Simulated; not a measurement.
# C6CrO6, C5CrO5, C4CrO4 and more: relaxing the atoms, part 4 of 4

Aim: for C6CrO6, C5CrO5, C4CrO4 and more, 14 runs in a chain (relaxing the atoms).

DFT PBE0, Gaussian basis def2-TZVP, and further levels as typed in the inputs. The steps go on from the part before.

### Step 11. Relaxing the atoms: C2CrO2

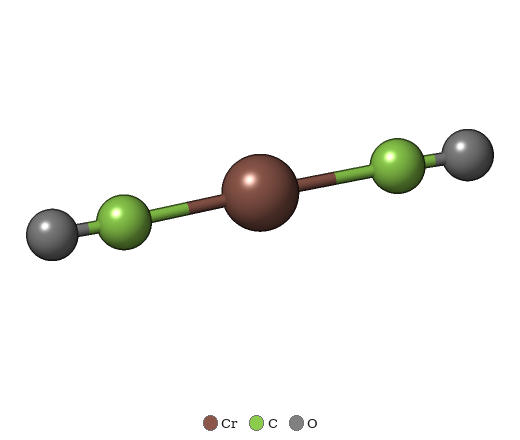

The structure of this step (chromium brown, carbon green, oxygen grey).

input.yaml reads:

```yaml
relax:
  f_tol: 0.001
  max_steps: 200
crystal:
  periodic: [false, false, false]
  atoms:
    - { symbol: Cr, position_ang: [0.032487, -0.012235, -0.010563] }
    - { symbol: C, position_ang: [-0.021459, 0.017308, 2.153969] }
    - { symbol: C, position_ang: [0.034896, -0.015224, -2.193619] }
    - { symbol: O, position_ang: [-0.004987, 0.029242, 3.288797] }
    - { symbol: O, position_ang: [-0.006448, -0.007681, -3.307325] }
magnetization:
  spin_polarized: true
  initial_magnetization: 5
total_charge: 1
basis:
  gaussian: { orbitals: def2-TZVP }
hamiltonian:
  xc: pbe0
scf:
  lower_state_search: light
```

On the command line:

```console
$ dft run input.yaml --threads 16 --pin off --max-ram 49152MiB --backend cpu --events-out ev --progress --plain --runs-dir out
```

The program printed, shortened:

```text
Warning: RAYON_NUM_THREADS=16 ignored (pool sized by the plan → 16); use --threads N
[...]
Functional definition: PBE0
[...]
1151 factors; their error is unknown
[...]
mean field -34572.47673044 eV, -1270.5150857775 hartree, gradient 7.6e-5 eV, S^2 8.756607; 0 other end points of the search recorded, 0 dependent functions left out
[...]
reference -34572.47676762 eV, -1270.5150871437 hartree; 28, 23 occupied and 141, 146 virtual orbitals, 1151 factors
[...]
Atom 0 at     0.006890     0.002287    -0.013746 Å, force     0.000038    -0.000024    -0.000027 eV/Å
Atom 1 at    -0.001275     0.015575     2.141665 Å, force    -0.000056     0.000032     0.000265 eV/Å
Atom 2 at     0.015089    -0.011023    -2.169162 Å, force    -0.000033     0.000024    -0.000349 eV/Å
Atom 3 at    -0.005529     0.022463     3.256458 Å, force     0.000033    -0.000019    -0.000268 eV/Å
Atom 4 at     0.019313    -0.017893    -3.283956 Å, force     0.000017    -0.000012     0.000380 eV/Å
Dipole moment:    -0.000002     0.000001    -0.000001 e Å
```

Run time: 4 s. Hardware: 16 threads of Intel Xeon 6975P-C (Granite Rapids), shared host; peak memory 0.54 GiB.

Relaxation path:

```csv
step,E - E(step 1) (eV),largest force component (eV/Å)
1,0.0000,2.5155
2,-0.0293,0.0862
3,-0.0301,0.0295
4,-0.0304,0.0011
5,-0.0304,0.0004
6,-0.0304,0.0004
```

Step 1 is the start.

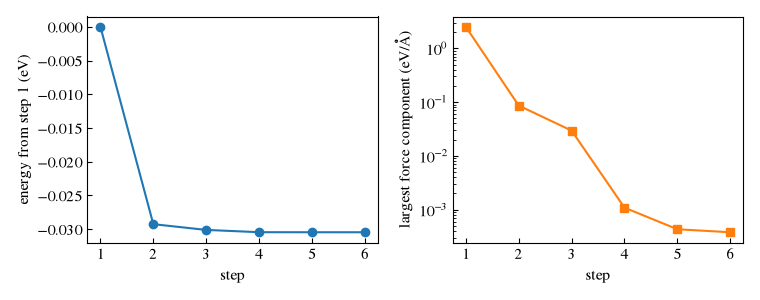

Energy and largest force along the relaxation.

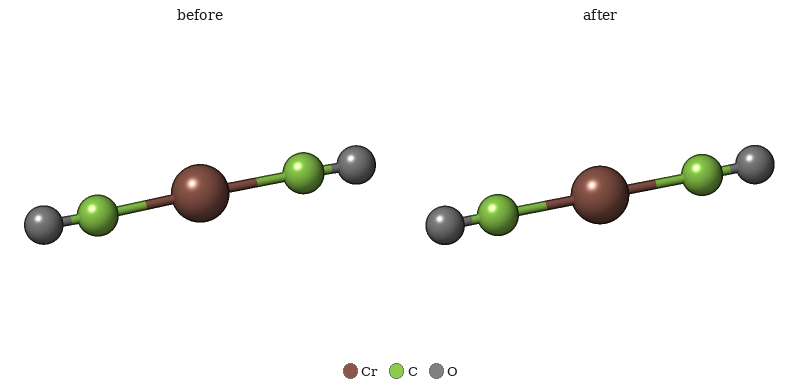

The structure before (left) and after (right) the relaxation, drawn at the same scale.

Before: Bond lengths: Cr1–C2 2.165 Å, Cr1–C3 2.183 Å, C2–O4 1.135 Å, C3–O5 1.114 Å. Angles: Cr1–C2–O4 177.7°, C2–Cr1–C3 178.5°, Cr1–C3–O5 177.8°.

After: Bond lengths: Cr1–C2 2.155 Å, Cr1–C3 2.155 Å, C2–O4 1.115 Å, C3–O5 1.115 Å. Angles: Cr1–C2–O4 180.0°, C2–Cr1–C3 180.0°, Cr1–C3–O5 180.0°.

### Step 12. Relaxing the atoms

input.yaml reads:

```yaml
relax:
  f_tol: 0.001
  max_steps: 200
crystal:
  periodic: [false, false, false]
  atoms:
    - { symbol: Cr, position_ang: [0.032487, -0.012235, -0.010563] }
    - { symbol: C, position_ang: [-0.021459, 0.017308, 1.953969] }
    - { symbol: C, position_ang: [1.996058, -0.015224, 0.398613] }
    - { symbol: O, position_ang: [-0.004987, 0.029242, 3.088797] }
    - { symbol: O, position_ang: [3.062769, -0.007681, 0.636519] }
magnetization:
  spin_polarized: true
  initial_magnetization: 3
total_charge: 1
basis:
  gaussian: { orbitals: def2-TZVP }
hamiltonian:
  xc: pbe0
scf:
  lower_state_search: light
```

On the command line:

```console
$ dft run input.yaml --threads 16 --pin off --max-ram 49152MiB --backend cpu --events-out ev --progress --plain --runs-dir out
```

The program printed, shortened:

```text
Warning: RAYON_NUM_THREADS=16 ignored (pool sized by the plan → 16); use --threads N
[...]
[... 1 set-up line as earlier in the session ...]
[...]
1151 factors; their error is unknown
[...]
mean field -34570.98180243 eV, -1270.4601481863 hartree, gradient 2.0e-5 eV, S^2 3.930199; 6 other end points of the search recorded, 0 dependent functions left out
[...]
reference -34570.98183243 eV, -1270.4601492888 hartree; 27, 24 occupied and 142, 145 virtual orbitals, 1151 factors
[...]
Atom 0 at     0.129475    -0.011506     0.098207 Å, force     0.000177    -0.000013     0.000182 eV/Å
Atom 1 at    -0.106850     0.016336     2.040753 Å, force    -0.000049    -0.000039    -0.000613 eV/Å
Atom 2 at     2.074736    -0.012686     0.312877 Å, force    -0.000664     0.000069    -0.000202 eV/Å
Atom 3 at    -0.223087     0.032314     3.159604 Å, force     0.000037     0.000026     0.000478 eV/Å
Atom 4 at     3.190594    -0.013048     0.455893 Å, force     0.000499    -0.000043     0.000155 eV/Å
Dipole moment:    -0.639473    -0.009981    -0.807224 e Å
```

Run time: 11 s. Hardware: 16 threads of Intel Xeon 6975P-C (Granite Rapids), shared host; peak memory 0.78 GiB.

The steps of the relaxation:

| step | E - E(step 1) (eV) | largest force component (eV/Å) |
| --- | --- | --- |
| 1 | 0.0000 | 4.4815 |
| 2 | -0.1679 | 0.4484 |
| 3 | -0.1766 | 0.1693 |
| 4 | -0.1804 | 0.0544 |
| 5 | -0.1808 | 0.0329 |
| 6 | -0.1810 | 0.0185 |
| 7 | -0.1810 | 0.0007 |

Step 1 is the start.

Before: Bond lengths: Cr1–C2 1.965 Å, Cr1–C3 2.006 Å, C2–O4 1.135 Å, C3–O5 1.093 Å. Angles: Cr1–C2–O4 177.6°, C2–Cr1–C3 79.8°, Cr1–C3–O5 179.1°.

After: Bond lengths: Cr1–C2 1.957 Å, Cr1–C3 1.957 Å, C2–O4 1.125 Å, C3–O5 1.125 Å. Angles: Cr1–C2–O4 179.0°, C2–Cr1–C3 90.6°, Cr1–C3–O5 179.0°.

### Step 13. Relaxing the atoms: CCrO

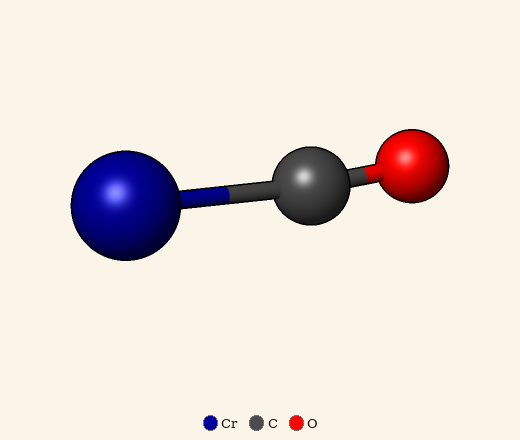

The structure of this step (chromium blue, carbon dark grey, oxygen red).

input.yaml reads:

```yaml
relax:
  f_tol: 0.001
  max_steps: 200
crystal:
  periodic: [false, false, false]
  atoms:
    - { symbol: Cr, position_ang: [0.032487, -0.012235, -0.010563] }
    - { symbol: C, position_ang: [-0.021459, 0.017308, 2.153969] }
    - { symbol: O, position_ang: [0.034896, -0.015224, 3.336381] }
magnetization:
  spin_polarized: true
  initial_magnetization: 5
total_charge: 1
basis:
  gaussian: { orbitals: def2-TZVP }
hamiltonian:
  xc: pbe0
scf:
  lower_state_search: light
```

On the command line:

```console
$ dft run input.yaml --threads 16 --pin off --max-ram 49152MiB --backend cpu --events-out ev --progress --plain --runs-dir out
```

The program printed, shortened:

```text
Warning: RAYON_NUM_THREADS=16 ignored (pool sized by the plan → 16); use --threads N
[...]
[... 1 set-up line as earlier in the session ...]
[...]
820 factors; their error is unknown
[...]
mean field -31489.90256263 eV, -1157.2325745540 hartree, gradient 3.2e-5 eV, S^2 8.754791; 0 other end points of the search recorded, 0 dependent functions left out
[...]
reference -31489.90259268 eV, -1157.2325756584 hartree; 21, 16 occupied and 86, 91 virtual orbitals, 820 factors
[...]
reference -31490.18384178 eV, -1157.2429113720 hartree; 21, 16 occupied and 86, 91 virtual orbitals, 820 factors
Total energy: -31490.18384178 eV, -1157.2429113720 hartree
Atom 0 at     0.020528    -0.005478     0.040290 Å, force     0.000000    -0.000000    -0.000000 eV/Å
Atom 1 at     0.014328    -0.002991     2.162001 Å, force    -0.000002     0.000000     0.000002 eV/Å
Atom 2 at     0.011067    -0.001682     3.277495 Å, force     0.000002    -0.000000    -0.000002 eV/Å
Dipole moment:     0.002364    -0.000948    -0.808757 e Å
```

Run time: 2.1 s. Hardware: 16 threads of Intel Xeon 6975P-C (Granite Rapids), shared host; peak memory 0.27 GiB.

Step by step:

```csv
step,energy from step 1 (eV),largest force component (eV/Å)
1,0.0000,7.2551
2,-0.2790,0.2394
3,-0.2805,0.0833
4,-0.2812,0.0130
5,-0.2812,0.0038
6,-0.2812,0.0000
```

Step 1 is the start.

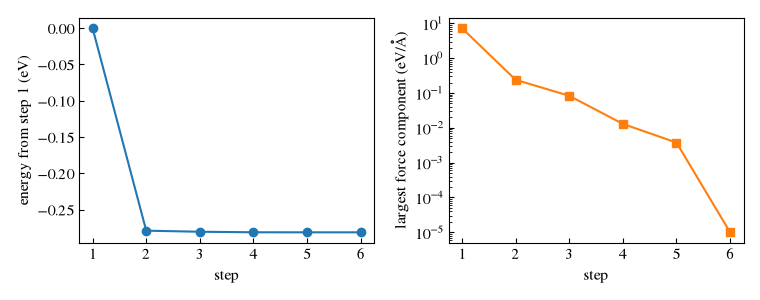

Energy and largest force along the relaxation.

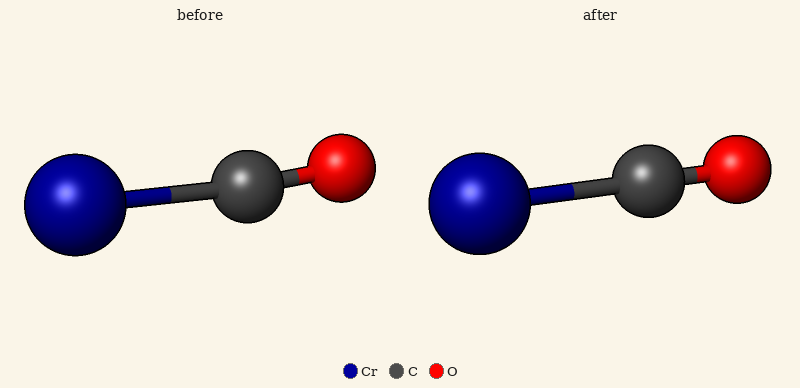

Before and after, at one scale.

Before: Bond lengths: Cr1–C2 2.165 Å, C2–O3 1.184 Å. Angles: Cr1–C2–O3 175.2°.

After: Bond lengths: Cr1–C2 2.122 Å, C2–O3 1.115 Å. Angles: Cr1–C2–O3 180.0°.

### Step 14. Relaxing the atoms

input.yaml reads:

```yaml
relax:
  f_tol: 0.001
  max_steps: 200
crystal:
  periodic: [false, false, false]
  atoms:
    - { symbol: Cr, position_ang: [0.032487, -0.012235, -0.010563] }
    - { symbol: C, position_ang: [-0.021459, 0.017308, 1.953969] }
    - { symbol: O, position_ang: [0.034896, -0.015224, 3.136381] }
magnetization:
  spin_polarized: true
  initial_magnetization: 3
total_charge: 1
basis:
  gaussian: { orbitals: def2-TZVP }
hamiltonian:
  xc: pbe0
scf:
  lower_state_search: light
```

On the command line:

```console
$ dft run input.yaml --threads 16 --pin off --max-ram 49152MiB --backend cpu --events-out ev --progress --plain --runs-dir out
```

The program printed, shortened:

```text
Warning: RAYON_NUM_THREADS=16 ignored (pool sized by the plan → 16); use --threads N
[...]
[... 1 set-up line as earlier in the session ...]
[...]
820 factors; their error is unknown
[...]
mean field -31488.26257187 eV, -1157.1723060054 hartree, gradient 1.4e-10 eV, S^2 4.595276; 10 other end points of the search recorded, 0 dependent functions left out
[...]
reference -31488.26259943 eV, -1157.1723070181 hartree; 20, 17 occupied and 87, 90 virtual orbitals, 820 factors
[...]
reference -31488.49567024 eV, -1157.1808722124 hartree; 20, 17 occupied and 87, 90 virtual orbitals, 820 factors
Total energy: -31488.49567024 eV, -1157.1808722124 hartree
Atom 0 at     0.022588    -0.006616    -0.033760 Å, force     0.000003    -0.000002     0.000015 eV/Å
Atom 1 at     0.008590     0.000265     1.996801 Å, force    -0.000007     0.000004     0.000090 eV/Å
Atom 2 at     0.014746    -0.003800     3.116746 Å, force     0.000004    -0.000002    -0.000104 eV/Å
Dipole moment:     0.021461    -0.011677    -0.929243 e Å
```

Run time: 44 s. Hardware: 16 threads of Intel Xeon 6975P-C (Granite Rapids), shared host; peak memory 0.41 GiB.

Relaxation path:

| step | energy from step 1 (eV) | largest force component (eV/Å) |
| --- | --- | --- |
| 1 | 0.0000 | 6.6414 |
| 2 | -0.2190 | 0.9527 |
| 3 | -0.2295 | 0.1894 |
| 4 | -0.2325 | 0.0465 |
| 5 | -0.2330 | 0.0219 |
| 6 | -0.2331 | 0.0026 |
| 7 | -0.2331 | 0.0001 |

Step 1 is the start.

Before: Bond lengths: Cr1–C2 1.965 Å, C2–O3 1.184 Å. Angles: Cr1–C2–O3 175.1°.

After: Bond lengths: Cr1–C2 2.031 Å, C2–O3 1.120 Å. Angles: Cr1–C2–O3 179.2°.

### Step 15. Relaxing the atoms: CO, PBE0, Gaussian basis def2-TZVP, charge +0

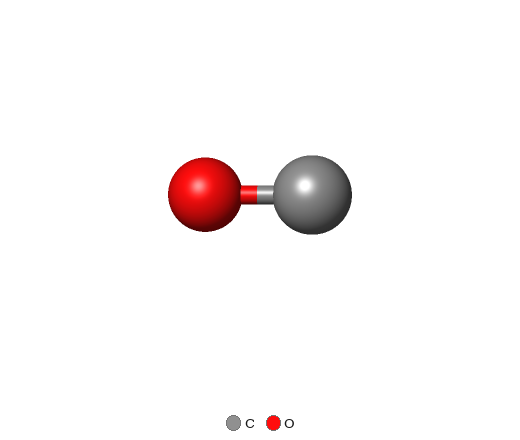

The structure of this step (carbon grey, oxygen red).

input.yaml reads:

```yaml
relax:
  f_tol: 0.001
  max_steps: 200
crystal:
  periodic: [false, false, false]
  atoms:
    - { symbol: C, position_ang: [0.0, 0.0, 0.0] }
    - { symbol: O, position_ang: [0.0, 0.0, 1.128] }
basis:
  gaussian: { orbitals: def2-TZVP }
hamiltonian:
  xc: pbe0
scf:
  lower_state_search: light
```

On the command line:

```console
$ dft run input.yaml --threads 16 --pin off --max-ram 49152MiB --backend cpu --events-out ev --progress --plain --runs-dir out
```

The program printed, shortened:

```text
Warning: RAYON_NUM_THREADS=16 ignored (pool sized by the plan → 16); use --threads N
[...]
[... 1 set-up line as earlier in the session ...]
[...]
331 factors; their error is unknown
[...]
mean field -3081.17051278 eV, -113.2309278524 hartree, gradient 2.4e-5 eV, S^2 0.000000; 0 other end points of the search recorded, 0 dependent functions left out
[...]
reference -3081.17052874 eV, -113.2309284389 hartree; 7, 7 occupied and 55, 55 virtual orbitals, 331 factors
[...]
reference -3081.17186061 eV, -113.2309773842 hartree; 7, 7 occupied and 55, 55 virtual orbitals, 331 factors
Total energy: -3081.17186061 eV, -113.2309773842 hartree
Atom 0 at     0.000000    -0.000000     0.002306 Å, force     0.000000    -0.000000     0.000076 eV/Å
Atom 1 at    -0.000000     0.000000     1.125694 Å, force    -0.000000     0.000000    -0.000076 eV/Å
Dipole moment:    -0.000000     0.000000     0.026595 e Å
```

It took 0.33 s on 16 threads of Intel Xeon 6975P-C (Granite Rapids), shared host; peak memory 0.11 GiB.

Relaxation path:

| step | E - E(step 1) (eV) | largest force component (eV/Å) |
| --- | --- | --- |
| 1 | 0.0000 | 0.5743 |
| 2 | -0.0013 | 0.0070 |
| 3 | -0.0013 | 0.0001 |

Step 1 is the start.

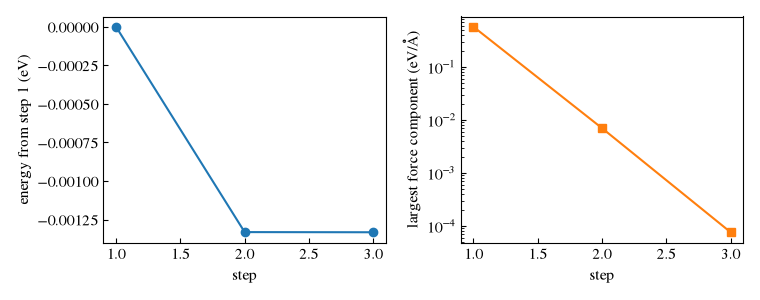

Energy and largest force along the relaxation.

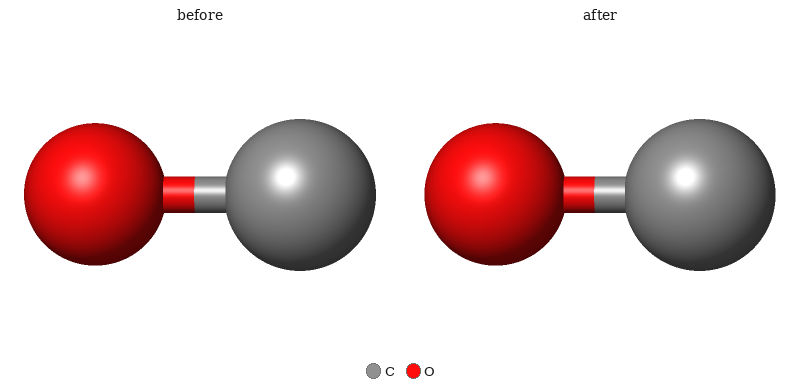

The structure before (left) and after (right) the relaxation, drawn at the same scale. The change is too small to see at this scale.

Before: Bond lengths: C1–O2 1.128 Å.

After: Bond lengths: C1–O2 1.123 Å.

### Step 16. Summary of results

What follows sums up all 4 parts.

```
step  system                                        level  energy above the lowest (eV)  charge  2S+1 typed  ⟨S²⟩  dipole (D)  bond (Å)     time
   2  C6CrO6               PBE0, Gaussian basis def2-TZVP                           n/a       0           1  0.00        0.00       n/a     21 s
   3  C6CrO6  unrestricted PBE0, Gaussian basis def2-TZVP                           n/a       1           2  0.77         n/a       n/a  3.2 min
   4  C5CrO5  unrestricted PBE0, Gaussian basis def2-TZVP                         0.012       1           2  0.77         n/a       n/a  3.1 min
   5  C5CrO5  unrestricted PBE0, Gaussian basis def2-TZVP                         0.000       1           4  3.84         n/a       n/a     47 s
   6  C4CrO4  unrestricted PBE0, Gaussian basis def2-TZVP                         0.764       1           2  1.64         n/a       n/a  3.1 min
   7  C4CrO4  unrestricted PBE0, Gaussian basis def2-TZVP                         0.000       1           4  3.86         n/a       n/a     17 s
   8  C4CrO4  unrestricted PBE0, Gaussian basis def2-TZVP                         0.003       1           6  8.76         n/a       n/a     16 s
   9  C3CrO3  unrestricted PBE0, Gaussian basis def2-TZVP                         0.707       1           4  3.85         n/a       n/a     13 s
  10  C3CrO3  unrestricted PBE0, Gaussian basis def2-TZVP                         0.000       1           6  8.76         n/a       n/a    9.3 s
  11  C2CrO2  unrestricted PBE0, Gaussian basis def2-TZVP                         0.000       1           6  8.76         n/a       n/a      4 s
  12  C2CrO2  unrestricted PBE0, Gaussian basis def2-TZVP                         1.344       1           4  3.89         n/a       n/a     11 s
  13    CCrO  unrestricted PBE0, Gaussian basis def2-TZVP                         0.000       1           6  8.75         n/a       n/a    2.1 s
  14    CCrO  unrestricted PBE0, Gaussian basis def2-TZVP                         1.688       1           4  4.66         n/a       n/a     44 s
  15      CO               PBE0, Gaussian basis def2-TZVP                           n/a       0           1  0.00        0.13     1.123   0.33 s
```

Energies compare only among runs of one formula, size, charge, level and basis; each such set counts from its lowest member.

What this shows: In steps 6, 14 ⟨S²⟩ lies far over S(S+1): such a determinant mixes spin states (near 1 for a typed singlet, half singlet and half triplet), so its energy isn't that of the typed multiplicity.
